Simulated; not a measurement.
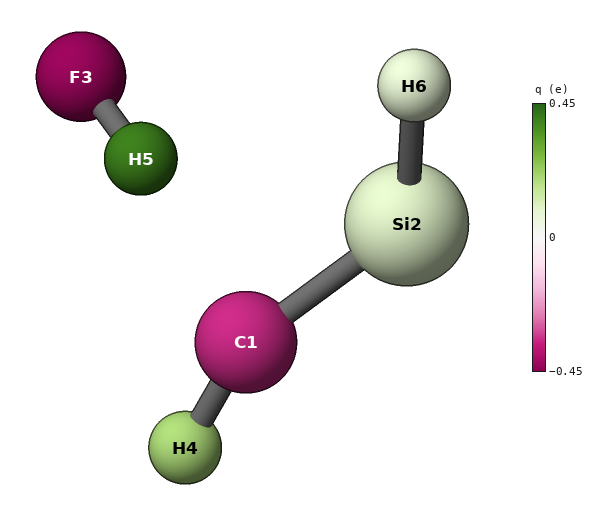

Atoms are coloured by their Mulliken charges. The geometry was computed by an optimisation with PBE0-D4/def2-TZVP. No frequency run is at hand to confirm it as a minimum. Level of theory: RKS PBE0-D4/def2-TZVP.

Give the Mulliken charges atom by atom.

| atom | value (e) |
| --- | --- |
| C1 | −0.34 |
| Si2 | 0.10 |
| F3 | −0.43 |
| H4 | 0.20 |
| H5 | 0.40 |
| H6 | 0.08 |

Mulliken values depend strongly on the basis set and can even reverse the polarity of a bond.

The PBE0-D4/def2-TZVP run behind this (6 atoms in its input) took 20 s (wall time) on 2 threads of Arm Neoverse V2. The host was shared with other jobs. The program was a development build.
